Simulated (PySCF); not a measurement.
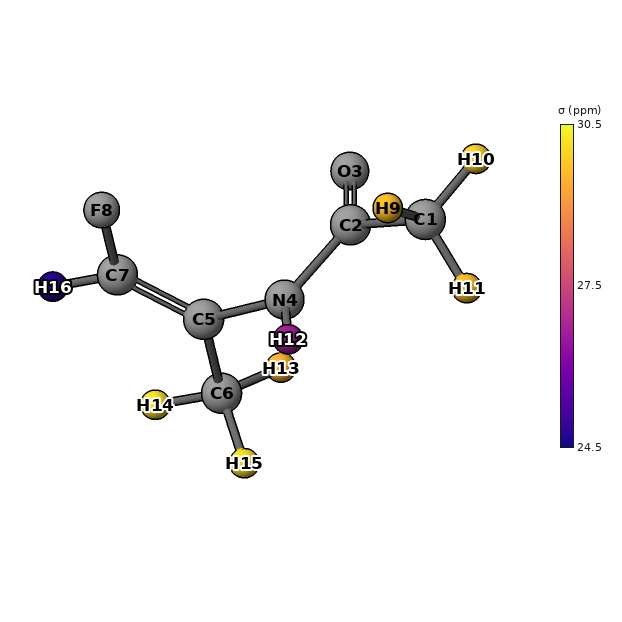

Atoms are coloured by their isotropic NMR shieldings (H only, the others grey). Geometry: an image of a reaction path computed with GFN2-xTB, not a minimum. Level of theory: GIAO PBE0/pcSseg-1 NMR shielding, non-relativistic, gas phase (PySCF 2.14.0).

List the isotropic NMR shieldings of the H atoms.

```
atom  σ (ppm)
  H9    29.66
 H10    29.96
 H11    29.66
 H12    26.69
 H13    29.48
 H14    30.21
 H15    30.14
 H16    24.80
```

Run time: the PBE0/pcSseg-1 NMR shielding run behind this (16 atoms in its input) needed 35 s of wall time on one thread of Arm Neoverse N1, with a peak memory of 0.81 GiB. The host was shared with other jobs, which can slow a run.
